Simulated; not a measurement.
BNH5F: several calculations on one system

## 1. Relaxation

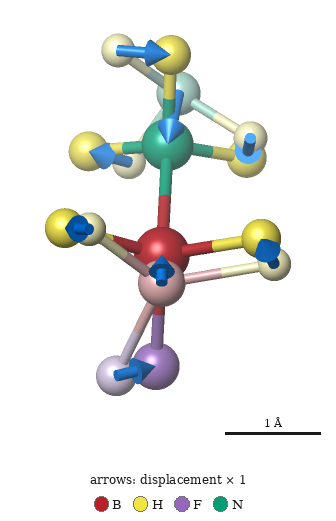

A relaxation of BNH5F. The starting structure is drawn faded, the final one solid; blue arrows show the displacements, at their true length. The two geometries are superimposed by the best rigid fit.

A ball-and-stick model, seen from a free direction.

The run was meant to prepare an end point of a later path (reaction) calculation, from a guessed geometry; whether the relaxed structure still is that end point isn't judged here.

All numbers below come from RKS LDA/6-31G*. Set-up: no spin polarisation; force threshold 0.03 eV/Å; at most 50 steps.

Q: What did the optimiser do to the structure, and how much energy did it gain?

A: The N atom moves most after the best rigid fit: 0.72 Å. Largest moves by element: N 0.72 Å, H 0.70 Å, F 0.48 Å, B 0.38 Å. Some distances before and after: B–N 2.736 → 1.641 Å, B–F 1.323 → 1.385 Å, B–H 1.201 → 1.230 Å, H–N 1.044 → 1.032 Å. New bonds form, among them: B–N (2.74 → 1.64 Å). Among the angles between lasting bonds that change: H–B–H 123.9° → 114.7°, H–B–F 117.8° → 115.1°. The energy falls by 1.209 eV in 16 accepted moves (20 points after the start). The largest force component goes from 0.79 to 0.0097 eV/Å. The line search rejected the trial steps at points 9, 13, 17, 19 of the run, counted from 0. The forces were under the threshold at step 16 (counted from 0), but the run went on from there. The run took 21 s on 1 thread of Arm Neoverse V1, with other jobs on the host, peak memory 0.12 GiB.

## 2. Relaxation

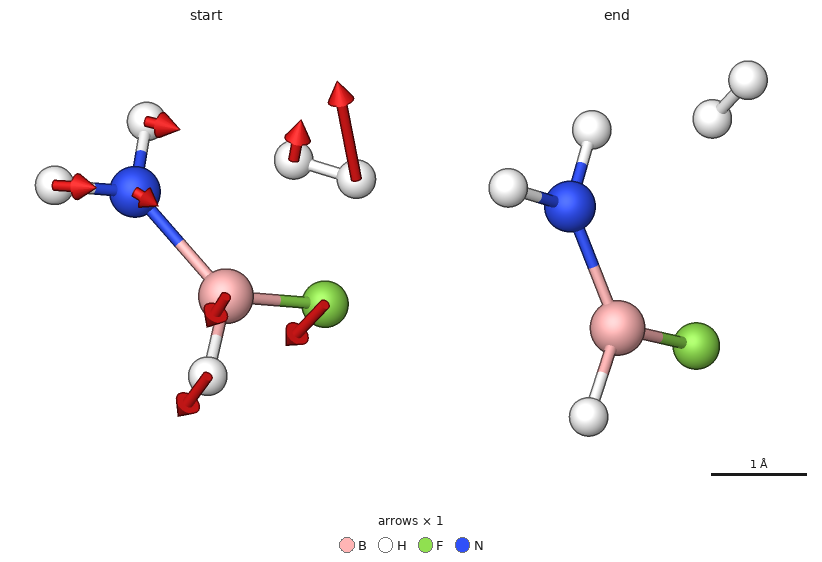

The structure of BNH₅F before (left) and after (right) a relaxation, at one scale. The red arrows give the displacements, at their true length.

Style: ball-and-stick. Shown at a tilt.

The run was meant to prepare an end point of a later path (reaction) calculation, from a guessed geometry; whether the relaxed structure still is that end point isn't judged here.

These are results of RKS LDA/6-31G* in the program, not measurements.

Input
```yaml
crystal:
  periodic: [false, false, false]
  atoms:
    - { symbol: B, position_ang: [0.104334, -0.538966, -0.205609] }
    - { symbol: H, position_ang: [-0.309779, 0.389911, 1.968273] }
    - { symbol: H, position_ang: [1.126723, 0.098144, -0.285387] }
    - { symbol: F, position_ang: [-1.045722, -0.021103, -0.607248] }
    - { symbol: "N", position_ang: [0.134885, -1.922619, 0.285308] }
    - { symbol: H, position_ang: [-0.701916, -2.497653, 0.382235] }
    - { symbol: H, position_ang: [1.007525, -2.377417, 0.55011] }
    - { symbol: H, position_ang: [-0.112851, -0.293896, 1.844718] }
basis:
  gaussian: { orbitals: "6-31G*" }
hamiltonian:
  xc: lda
relax:
  f_tol: 0.03
  max_steps: 50
```

Command:
```bash
dft run input.yaml --threads 1 --pin off --max-ram 2048MiB --backend cpu --events-out ev --progress --plain --runs-dir out
```

Question: What changed between the two?

Answer: Over 18 accepted moves (21 points after the start) the energy falls by 27.7 kJ/mol. Largest force component: 2.5 eV/Å at the start, 0.0072 eV/Å at the end. The line search rejected the trial steps at points 4, 10, 17 of the run, counted from 0. The largest move after the best rigid fit is that of H2, 1.20 Å. Largest moves by element: H 1.20 Å, F 0.82 Å, B 0.51 Å, N 0.31 Å. Among the contacts that change: B1–N5 1.468 → 1.395 Å, H2–H8 0.722 → 0.771 Å, B1–F4 1.324 → 1.333 Å. The run took 21 s on 1 thread of Arm Neoverse V1 (shared host), peak memory 0.12 GiB.

## 3. Path

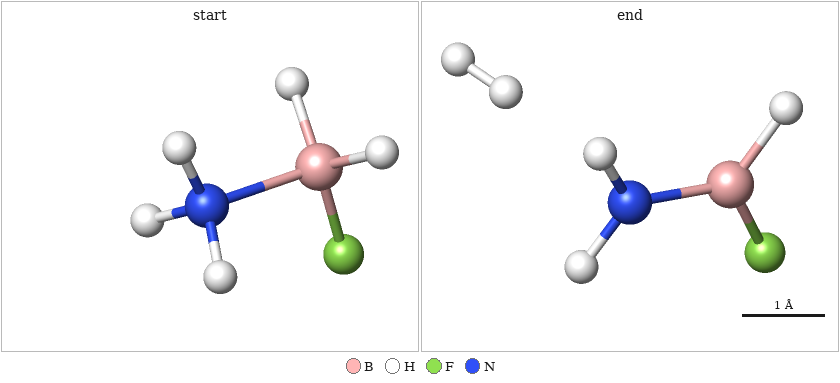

The two relaxed end points of a path for BNH$_{5}$F. A ball-and-stick model, seen at a tilt.

All numbers below come from RKS LDA/6-31G*.

Set-up: 5 movable images; climbing image; force threshold 0.05 eV/Å; iteration limit 60.

Start:
```xyz
8

B     0.0330   -0.1173    0.1583
H     0.2273    0.6206    1.1226
H     0.9524   -0.1508   -0.6577
F    -1.2367   -0.0438   -0.3908
N     0.0604   -1.6189    0.8195
H    -0.1212   -2.3254    0.0893
H     0.9699   -1.8217    1.2601
H    -0.6819   -1.7063    1.5310
```

End:
```xyz
8

B     0.0970   -0.5863   -0.7011
H    -0.3027   -0.2373    3.0759
H     1.0514    0.1050   -0.9721
F    -1.0601   -0.3835   -1.3304
N     0.1859   -1.5934    0.2597
H    -0.6003   -2.2005    0.4993
H     1.0507   -1.8012    0.7567
H    -0.2187   -0.4664    2.3445
```

Q: Predict the minimum-energy path and its barrier.

A: The energy climbs by 1.38 eV to image 3 and then falls by 1.40 eV, so the end point sits at −0.02 eV. Breaking: B1–H2 (1.23 → 1.43 at the top → 3.81 Å), N5–H8 (1.03 → 1.38 at the top → 2.40 Å). Forming: H2–H8 (2.53 → 1.02 at the top → 0.77 Å). The band converged in 17 iterations. The largest component of the band force went from 6.9 to 0.046 eV/Å. The climbing image converged on the top of the path. Its vibrational analysis gives one imaginary mode (1208i cm⁻¹), as a transition state must have.

Energies of the converged images:

```
image  path (Å)  E (eV)
    0      0.00   0.000
    1      0.92   0.056
    2      1.84   0.146
    3      2.75   1.384
    4      3.79   0.124
    5      4.82  -0.007
    6      5.86  -0.020
```

The geometry at the top of the path:

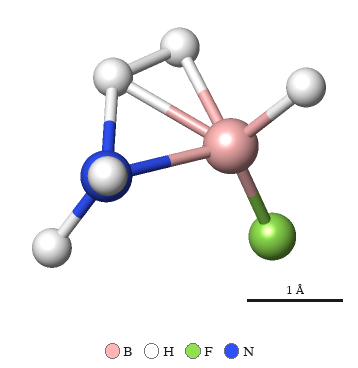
